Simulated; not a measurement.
# CsPbCl3 (model cell, started as cubic perovskite with Pb in the octahedra): from the cell to its phonons

Wanted: vibrations and spectra of CsPbCl3 (model cell, started as cubic perovskite with Pb in the octahedra); the cell is already relaxed. After the zone centre comes a 2×2×2 q mesh on a 10×10×10 k mesh.

Main program and level: unnamed code; DFT LDA, scalar-relativistic, plane waves, PAW; PAW set soft_1.

## (1) The structure

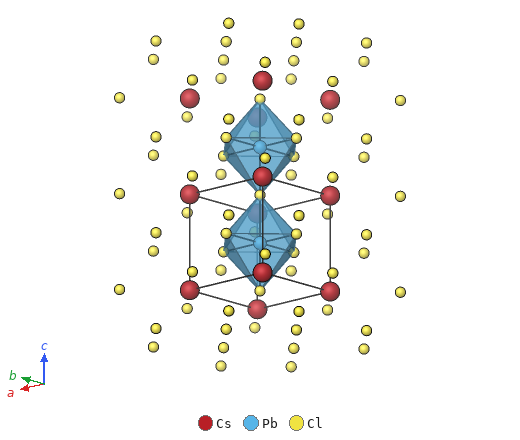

The starting structure, seen from a free direction (caesium red, lead blue, chlorine yellow). 1×1×2 cells are drawn. Some periodic images of atoms are drawn too.

## (2) Modes at Γ

The cell comes from relaxations at this level that are not shown. The zone centre comes first: it holds the modes that light can see, as far as symmetry allows. The response to a homogeneous field gives the Born charges and the dielectric tensor.

Input file input.yaml:

```yaml
crystal:
  lattice:
    - [5.5203976441, 0.0, 0.0]
    - [0.0, 5.5203976441, 0.0]
    - [0.0, 0.0, 5.5203976441]
  atoms:
    - { symbol: Cs, position: [0.0, 0.0, 0.0] }
    - { symbol: Pb, position: [0.5, 0.5, 0.5] }
    - { symbol: Cl, position: [0.5, 0.5, 0.0] }
    - { symbol: Cl, position: [0.5, 0.0, 0.5] }
    - { symbol: Cl, position: [0.0, 0.5, 0.5] }
kpoints:
  mp_grid: { grid: [10, 10, 10] }
hamiltonian:
  xc: lda
  pseudopotentials: { kind: paw, paw: { folder: soft_1 }, xc_functional: pbe }
scf:
  occupations: { method: fixed }
output:
  eigenvalues: true
phonons:
  method: dfpt
  dielectric: true
  rigid_motions: translations
```

Launch:

```console
$ dft run input.yaml --threads 4 --pin off --max-ram 16384MiB --backend cpu --events-out ev --progress --plain --runs-dir out
```

Numbers of over 12 decimals in the logs are rounded to 6 here.

Log:

```text
Engine: dft, x86_64-unknown-linux-gnu
Pseudopotentials: kind: paw
Pseudopotential: Cs, paw, valence charge 9, recommended cutoff 420 eV (normal), soft_1/Cs.paw
Pseudopotential: Pb, paw, valence charge 14, recommended cutoff 420 eV (normal), soft_1/Pb.paw
Pseudopotential: Cl, paw, valence charge 7, recommended cutoff 420 eV (normal), soft_1/Cl.paw
Functional definition: SPW92
  exchange = slater_x
  correlation = pw_c
Crystal: 5 atoms, lattice volume = 168.233 Å³
Basis set: ecut = 420 eV, 3287 PW (Γ), exchange–correlation on 80×80×80 points (8 copies of the dense FFT grid, shifted against one another)
Bands: 27, of which v1, the nominal top of the filled ones, is band 22 counted from 1 (21 counted from 0)
Symmetry: 48 space group operations
k-points: 312 of 1000 (irreducible under 2 space group operations, time reversal used)
Non-local potential: Cs, projectors of the file, l = 0: 3, l = 1: 2, l = 2: 2, l = 3: 2
Non-local potential: Pb, projectors of the file, l = 0: 2, l = 1: 2, l = 2: 2, l = 3: 1
Non-local potential: Cl, projectors of the file, l = 0: 2, l = 1: 2, l = 2: 1
PAW form: soft (Blöchl's): semilocal exchange-correlation on the pseudo side does not see the compensation charge
PAW frozen core: Cs, regenerated for the run's functional, and the local potential with it (the file was generated under x = pbe(κ = 0.804, μ = 0.219515), c = pbe(β = 0.066725))
PAW frozen core: Pb, regenerated for the run's functional, and the local potential with it (the file was generated under x = pbe(κ = 0.804, μ = 0.219515), c = pbe(β = 0.066725))
PAW frozen core: Cl, regenerated for the run's functional, and the local potential with it (the file was generated under x = pbe(κ = 0.804, μ = 0.219515), c = pbe(β = 0.066725))
PAW one-centre angular grid: Cs, 194 points (default); XC on 64 Gauss nodes
PAW one-centre angular grid: Pb, 590 points (default); XC on 64 Gauss nodes
PAW one-centre angular grid: Cl, 110 points (default); XC on 64 Gauss nodes
Initial density: superposition of atomic densities (chi_scale 0.1, normalization cell, long waves kept (reshape's long-wave potential 0.00 eV rms))
Initial wavefunctions: pseudopotential atomic-orbital guess
Functional: x = slater, c = lda
SCF iter   1: F=—  HF=-20249.820561 eV  |F-HF|=—  |Δ(HF+E_count)|=         —  Δρ=2.44e-2  dr2=2.26e0  ethr=3.10e-3  ⟨swp⟩=5.0  Hψ=35680  notcnv=0  defer=506
preconditioner: auto → Resta (q_TF=auto, 2.182 Å⁻¹)  ε∞=3.1  [insulator: Δε(μ)=1.202 eV  Ē_g=12.676 eV  n_scr=26 (ndim 8)  ℏωp=18.6 eV  f_vac=0.010  ε∞_Penn≈3.1]
SCF iter   2: F=—  HF=-20249.035954 eV  |F-HF|=—  |Δ(HF+E_count)|=   7.85e-1  Δρ=1.08e-2  dr2=6.54e-1  ethr=3.10e-3  ⟨swp⟩=3.4  Hψ=18574  notcnv=0  defer=659
SCF iter   3: F=—  HF=-20248.704516 eV  |F-HF|=—  |Δ(HF+E_count)|=   3.31e-1  Δρ=3.25e-3  dr2=5.75e-2  ethr=1.49e-3  ⟨swp⟩=3.5  Hψ=17993  notcnv=0  defer=877
SCF iter   4: F=—  HF=-20248.676930 eV  |F-HF|=—  |Δ(HF+E_count)|=   2.76e-2  Δρ=1.13e-3  dr2=3.30e-3  ethr=1.31e-4  ⟨swp⟩=3.7  Hψ=15911  notcnv=0  defer=880
SCF iter   5: F=—  HF=-20248.676559 eV  |F-HF|=—  |Δ(HF+E_count)|=   3.71e-4  Δρ=1.80e-4  dr2=6.01e-5  ethr=7.51e-6  ⟨swp⟩=3.0  Hψ=13263  notcnv=0  defer=930
SCF iter   6: F=—  HF=-20248.676597 eV  |F-HF|=—  |Δ(HF+E_count)|=   3.85e-5  Δρ=2.10e-5  dr2=6.73e-7  ethr=1.37e-7  ⟨swp⟩=2.0  Hψ=12284  notcnv=0  defer=926
SCF iter   7: F=—  HF=-20248.676598 eV  |F-HF|=—  |Δ(HF+E_count)|=   9.83e-7  Δρ=4.50e-6  dr2=2.29e-8  ethr=1.53e-9  ⟨swp⟩=2.2  Hψ=15013  notcnv=0  defer=848
SCF iter   8: F=—  HF=-20248.676598 eV  |F-HF|=—  |Δ(HF+E_count)|=   1.53e-9  Δρ=1.08e-6  dr2=1.68e-9  ethr=5.21e-11  ⟨swp⟩=2.0  Hψ=14499  notcnv=0  defer=848
SCF iter   9: F=-20248.676598 eV  HF=-20248.676598 eV  |F-HF|=1.24e-10  |Δ(HF+E_count)|=  5.31e-10  Δρ=1.99e-7  dr2=9.62e-11  ethr=1.00e-12  ⟨swp⟩=15.5  Hψ=73557  notcnv=0
SCF 1 converged in 9 iterations: F = -20248.676598 eV  dr2 = 9.62e-11
  greatest PAW one-centre occupation: 0.983 electrons in one spin orbital (limit 2), on the Pb atom at site 1 (counted from 0), in its partial waves of l = 2
DFPT response loops at Γ: preconditioner auto → Resta (q_TF=auto, 2.182 Å⁻¹)  ε∞=6.2 (no band partly filled); β = 1.00, the filter's whole step (`scf.mixing.beta` (0.50) is not read by the response loops at its default; to damp them type it under 1.00, their step now; it binds the ground state too); Broyden in place of MSR1
── the response to a field inside a basis, on 12×12×12 k-points: an SCF that follows is theirs, and a resumed run solves both again ──
Bands: 23, of which v1, the nominal top of the filled ones, is band 22 counted from 1 (21 counted from 0)
k-points: 56 of 1728
Initial density: handed on by an earlier stage of this run
Initial wavefunctions: pseudopotential atomic-orbital guess (no wavefunctions were taken with the density)
Eigensolver: Dense (56 Hₖ)
SCF iter   1: F=—  HF=-20248.666540 eV  |F-HF|=—  |Δ(HF+E_count)|=         —  Δρ=9.85e-5  dr2=2.92e-6  ethr=1.00e-1
preconditioner: auto → Resta (q_TF=auto, 2.182 Å⁻¹)  ε∞=3.4  [insulator: Δε(μ)=1.786 eV  Ē_g=11.895 eV  n_scr=26 (ndim 8)  ℏωp=18.6 eV  f_vac=0.044  ε∞_Penn≈3.4]
SCF iter   2: F=—  HF=-20248.666540 eV  |F-HF|=—  |Δ(HF+E_count)|=   2.48e-7  Δρ=5.00e-5  dr2=7.56e-7  ethr=6.64e-9
SCF iter   3: F=-20248.666540 eV  HF=-20248.666540 eV  |F-HF|=1.39e-9  |Δ(HF+E_count)|=   1.76e-7  Δρ=4.98e-6  dr2=1.33e-8  ethr=1.72e-9
SCF 1 converged in 3 iterations: F = -20248.666540 eV  dr2 = 1.33e-8
DFPT response loops at Γ: preconditioner auto → Resta (q_TF=auto, 2.182 Å⁻¹)  ε∞=5.8 (no band partly filled); β = 1.00, the filter's whole step (`scf.mixing.beta` (0.50) is not read by the response loops at its default; to damp them type it under 1.00, their step now; it binds the ground state too); Broyden in place of MSR1
SCF converged after 9 iterations
Free energy (F): -20248.676598 eV
Harris-Foulkes:  -20248.676598 eV  (|F-HF|=1.24e-10)
Internal energy: -20248.676598 eV  (E = F + TS)
E sigma→0 (E₀):  -20248.676598 eV
Fermi energy:    4.514445 eV
--- Per-component energies (eV) ---
  E_band       = -226.626374
  E_kinetic    = 895.019894
  E_local      = -2560.422747  (includes V_loc(G=0)·N_el)
  E_nonlocal   = 433.288660
  E_hartree    = 960.115649
  E_xc         = -702.999841
  E_vxc        = -626.787110  (∫ρ·V_xc dr)
  E_paw        = -16857.766117  (= ΣΔE_a)
  E_vpaw       = -287.956888  (= ΣTr[D̂ρ^β])
  E_aug_tail   = 0.000325  (compensation charges beyond the density's cutoff)
  E_ewald      = -2416.676833
  E_core_change = 0.764411  (= ΣΔE_core)
  E_smearing   = -0.000000  (= −TS)
  E_closure    = 0.000000  (closes the sum)
  Σ components = -20248.676598   (vs F -20248.676598, Δ=0.00e0)
--- Band table (eV; the first three rows and the last of 312) ---
  k-point 0: bands = [... 18 lower, 1.5588, 1.6961, 1.6961, 1.6961, 7.2688, 8.2230, 8.2230, 9.2104, ... 1 higher]
  k-point 1: bands = [... 18 lower, 1.5479, 1.6837, 1.6837, 1.6928, 7.3772, 8.2979, 8.3036, 9.2468, ... 1 higher]
  k-point 2: bands = [... 18 lower, 1.5200, 1.6505, 1.6505, 1.7304, 7.6719, 8.5157, 8.5271, 9.3532, ... 1 higher]
  k-point 311: bands = [... 18 lower, 2.0438, 2.0438, 2.0438, 4.5144, 6.0530, 6.0530, 6.0530, 9.0629, ... 1 higher]
--- Phonons (Γ-DFPT): 4 representative perturbations + reference, on 312 of 1000 k-points (Σ response iterations 13) ---
  k mesh reduced under 2 symmetry operations, with k and −k counted as one. Each operation leaves every solved perturbation unchanged. A smaller set is not considered because the run solves the response to a homogeneous field
  ASR residual: 1.539e-4 → 0.000e0 eV/Å²; symmetrization residual: 3.103e-5 eV/Å²
  ASR residual per site (eV/Å²): 8.60e-5 1.38e-5 1.54e-4 1.54e-4 1.54e-4
  Γ frequencies (cm⁻¹): -27.65 -27.65 -27.65 -18.72 -18.72 -18.72 0.00 0.00 0.00 44.08 44.08 44.08 163.53 163.53 163.53
  ε∞ (high-frequency dielectric tensor):
        4.373590     0.000000     0.000000
        0.000000     4.373590     0.000000
        0.000000     0.000000     4.373590
  softest optical mode at Γ: -27.65 cm⁻¹; the repairs (sum rule, projections) moved no ω² at Γ by more than (2.18 cm⁻¹)²
  Born effective charges Z* (e; rows j = field, columns β = displacement):
    site 0:
         1.32543    0.00000   -0.00000
         0.00000    1.32543    0.00000
        -0.00000   -0.00000    1.32543
    site 1:
         4.01891    0.00000   -0.00000
        -0.00000    4.01891    0.00000
        -0.00000   -0.00000    4.01891
    site 2:
        -0.70965   -0.00000    0.00000
         0.00000   -0.70965    0.00000
        -0.00000   -0.00000   -3.92504
    site 3:
        -0.70965   -0.00000   -0.00000
         0.00000   -3.92504    0.00000
        -0.00000   -0.00000   -0.70965
    site 4:
        -3.92504    0.00000   -0.00000
         0.00000   -0.70965   -0.00000
         0.00000    0.00000   -0.70965
  Z* charge neutrality: 1.776e-3 e pre-enforcement
  solved inside a basis spanned on kpoints, on 12×12×12 k-points, its susceptibility summed on 14×14×14: ε∞ is read to err by 1.5e-2, Z* by 2.4e-2 e (field_mesh: kpoints solves on kpoints); Z* is corrected for what the basis lacks
  optical modes at Γ without the LO–TO term, one row a degenerate level:
      ω (cm⁻¹)  modes    IR ((D/Å)²/amu)
        -27.65      3             2.7310
        -18.72      3             0.0000
         44.08      3             0.2985
        163.53      3            35.3254
  optical modes at Γ + LO–TO along q̂ = [1.0000, 0.0000, 0.0000]:
      ω (cm⁻¹)  modes    IR ((D/Å)²/amu)
        -27.65      2             1.8207
        -18.72      3             0.0000
         17.47      1             0.1401
         44.08      2             0.1990
         46.24      1             0.0434
        163.53      2            23.5503
        250.08      1            12.6015
  optical modes at Γ + LO–TO along q̂ = [0.0000, 1.0000, 0.0000]:
      ω (cm⁻¹)  modes    IR ((D/Å)²/amu)
        -27.65      2             1.8207
        -18.72      3             0.0000
         17.47      1             0.1401
         44.08      2             0.1990
         46.24      1             0.0434
        163.53      2            23.5503
        250.08      1            12.6015
  optical modes at Γ + LO–TO along q̂ = [0.0000, 0.0000, 1.0000]:
      ω (cm⁻¹)  modes    IR ((D/Å)²/amu)
        -27.65      2             1.8207
        -18.72      3             0.0000
         17.47      1             0.1401
         44.08      2             0.1990
         46.24      1             0.0434
        163.53      2            23.5503
        250.08      1            12.6015
```

Elapsed: 3.9 min, on 4 threads of Intel Xeon Platinum 8259CL at 2.50GHz (Skylake/Cascade Lake), shared host; peak memory 5.5 GiB.

In the SCF lines HF is the Harris–Foulkes energy and dr2 the Hartree energy of the density residual, in eV; the loop may stop once dr2 is under the threshold and the program's other checks hold. Hψ counts applications of the Hamiltonian.

This step gave:

```
gap on the k-mesh                                       : 1.539 eV
volume per atom                                         : 33.65 Å³
sum-rule residual before enforcement                    : 1.54e-4 eV/Å²
miss of the charge sum rule                             : 0.001776 e
estimated error of the dielectric tensor                : 0.01456
estimated error of the Born charges                     : 0.02419 e
point group                                             : m-3m
highest optical mode at the zone centre (no LO-TO term) : 163.5 cm⁻¹
lowest optical zone-centre mode                         : -27.65 cm⁻¹
mean high-frequency dielectric constant                 : 4.374
largest Born charge (third of the trace)                : 4.019 e
top of the zone-centre spectrum with the field          : 250.1 cm⁻¹
```

Without the LO-TO term. Patterns of degenerate modes are one choice out of their space. The modes at Γ (shares of kinetic energy by element, %) (negative means imaginary):

| mode | frequency (cm⁻¹) | symmetry | Cs % | Pb % | Cl % |
| --- | --- | --- | --- | --- | --- |
| 1 | -27.6 | T1u | 49 | 2 | 50 |
| 2 | -27.6 | T1u | 49 | 2 | 50 |
| 3 | -27.6 | T1u | 49 | 2 | 50 |
| 4 | -18.7 | T2u | 0 | 0 | 100 |
| 5 | -18.7 | T2u | 0 | 0 | 100 |
| 6 | -18.7 | T2u | 0 | 0 | 100 |
| 7 | 0.0 | acoustic | 30 | 46 | 24 |
| 8 | 0.0 | acoustic | 30 | 46 | 24 |
| 9 | 0.0 | acoustic | 30 | 46 | 24 |
| 10 | 44.1 | T1u | 22 | 38 | 40 |
| 11 | 44.1 | T1u | 22 | 38 | 40 |
| 12 | 44.1 | T1u | 22 | 38 | 40 |
| 13 | 163.5 | T1u | 0 | 14 | 86 |
| 14 | 163.5 | T1u | 0 | 14 | 86 |
| 15 | 163.5 | T1u | 0 | 14 | 86 |

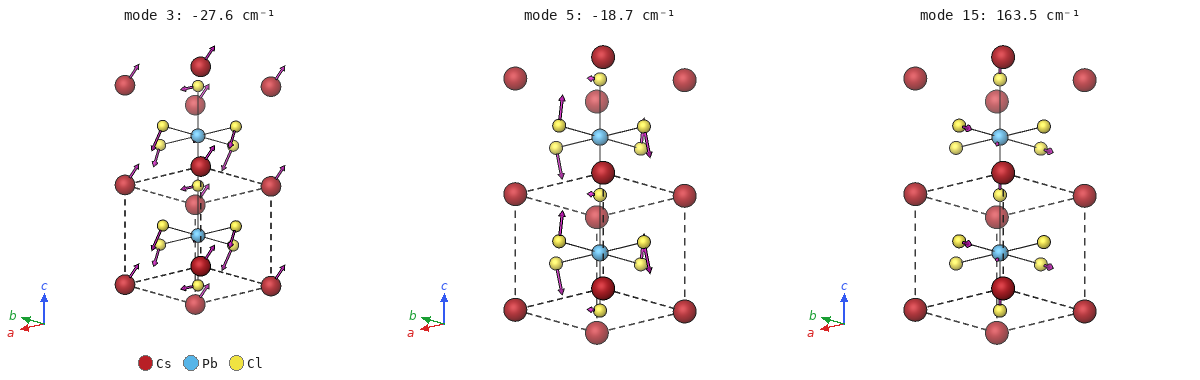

Displacement patterns of modes 3, 5 and 15 at Γ; arrows are exaggerated. 1×1×2 cells are drawn. Some periodic images of atoms are drawn too.

Optical modes at the zone centre, without and with the macroscopic field of the longitudinal modes; each column is sorted by frequency, so a row need not hold one and the same mode. Modes with and without the field, by row:

| rank among optical modes | no field (cm⁻¹) | q along (1, 0, 0) (cm⁻¹) |
| --- | --- | --- |
| 1 | -27.6 | -27.6 |
| 2 | -27.6 | -27.6 |
| 3 | -27.6 | -18.7 |
| 4 | -18.7 | -18.7 |
| 5 | -18.7 | -18.7 |
| 6 | -18.7 | 17.5 |
| 7 | 44.1 | 44.1 |
| 8 | 44.1 | 44.1 |
| 9 | 44.1 | 46.2 |
| 10 | 163.5 | 163.5 |
| 11 | 163.5 | 163.5 |
| 12 | 163.5 | 250.1 |

Born charge (rows field, columns displacement) (e), principal values of the symmetric part by kind of site:

| atom | atoms with these values | low | middle | high | mean |
| --- | --- | --- | --- | --- | --- |
| Cs1 | 1 | 1.33 | 1.33 | 1.33 | 1.33 |
| Pb2 | 1 | 4.02 | 4.02 | 4.02 | 4.02 |
| Cl3 | 3 | -3.92 | -0.71 | -0.71 | -1.78 |

In full for Cs1:

```
1.33 0.00 0.00
0.00 1.33 0.00
0.00 0.00 1.33
```

High-frequency dielectric tensor:

```
4.37 0.00 0.00
0.00 4.37 0.00
0.00 0.00 4.37
```

Transverse modes; imaginary modes are left out. Lines of the infrared spectrum (strongest = 100):

| position (cm⁻¹) | label | relative intensity |
| --- | --- | --- |
| 44 | T1u | 0.8 |
| 164 | T1u | 100 |

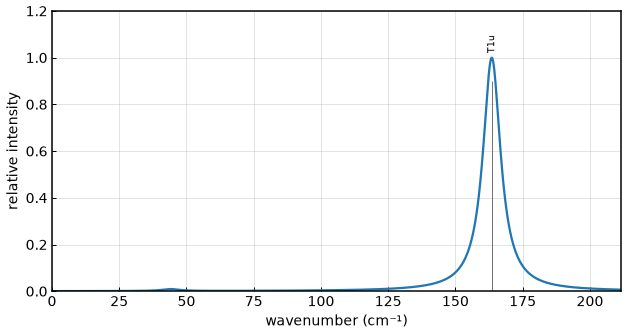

The infrared spectrum, broadened with Lorentzians of width 8 cm⁻¹; bars mark the lines.

Before it was imposed, the acoustic sum rule was missed by 1.5e-4 eV/Å² and the charge sum rule by 0.0018 e. Small misses are needed for a sound result but don't prove that mesh and cutoff are converged. The lowest optical mode is imaginary, 27.6i cm⁻¹, so the energy falls along it.

[end of part 1 of 2]

[Logs are printed without paths, hosts, clocks, repeated set-up lines and the standing remarks that a program may print on its own settings, such as how far it seeks lower states.]

[Hosts, paths, dates, database ids (printed as entryN), source tags and the programs' standing remarks are cut or masked in the printed files.]
